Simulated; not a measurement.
## Eu2Hg2Cl: single-point calculation

- system: Eu2Hg2Cl (slab, 5 atoms in the cell)
- method: DFT, PBE, plane waves, PAW

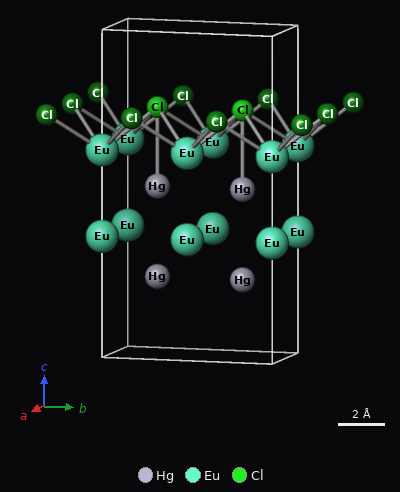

*The structure as given in the input (ball-and-stick view of the 1 × 2 repeat of the cell, with the vacuum cut short, seen slightly off an axis; neighbours outside the cell are drawn fainter).*

The input
```yaml
crystal:
  lattice:
    - [3.8955738777, 0.0, 0.0]
    - [0.0, 3.8955738777, 0.0]
    - [0.0, 0.0, 24.8433608166]
  atoms:
    - { symbol: Hg, position: [0.5, 0.5, 0.3421437245] }
    - { symbol: Eu, position: [0.0, 0.0, 0.4205464396], spin: 7.59 }
    - { symbol: Hg, position: [0.5, 0.5, 0.5031094986] }
    - { symbol: Eu, position: [0.0, 0.0, 0.5741799632], spin: 7.59 }
    - { symbol: Cl, position: [0.5, 0.5, 0.6436790816], spin: 1.0 }
basis:
  ecutwfc: 420
kpoints:
  mp_grid: { grid: [8, 8, 1] }
hamiltonian:
  xc: pbe
scf:
  occupations: { method: gaussian, width: 0.1 }
  lower_state_search: "off"
  max_iter: 50
output:
  forces: true
  eigenvalues: true
magnetization:
  Spin_polarized: true
efield:
  axis: 3
  dipole_correction: true
  ramp_width: 0.04
```

Run on 4 threads of Arm Neoverse V1, 24 GiB of memory available, shared host.

Command:
```bash
dft run input.yaml --threads 4 --pin off --max-ram 10240MiB --backend cpu --events-out ev --progress --plain --runs-dir out
```

Log
```
Error: YAML parse error: error: line 26 column 3: unknown field `Spin_polarized`, expected one of spin_polarized, noncollinear, spin_orbit, initial_magnetization, per_species, retry_lost_moments, magnetic_field, spin_locking, spin_spiral
  --> <input>:26:3
   |
24 |   eigenvalues: true
25 | magnetization:
26 |   Spin_polarized: true
   |   ^ unknown field `Spin_polarized`, expected one of spin_polarized, noncollinear, spin_orbit, initial_magnetization, per_species, retry_lost_moments, magnetic_field, spin_locking, spin_spiral
27 | efield:
28 |   axis: 3
   |
```

Outcome

| quantity | value |
| --- | --- |
| outcome | refused by the program |

What went wrong

This input holds a deliberate fault: a misspelt key (`magnetization.spin_polarized`). The program refused the input: “YAML parse error: error: line 26 column 3: unknown field `Spin_polarized`, expected one of spin_polarized, noncollinear, spin_orbit, initial_magnetization, per_species, retry_lost_moments, magnetic_field, spin_locking, spin_spiral --> <input>:26:3 | 24 | eigenvalues: true 25 | magnetization: 26 | Spin_polarized: true …”

The run behind this (5 atoms in its input) lasted 0.02 s of wall time on 4 threads of Arm Neoverse V1. The machine was shared, so the time is rough. The program was a development build.
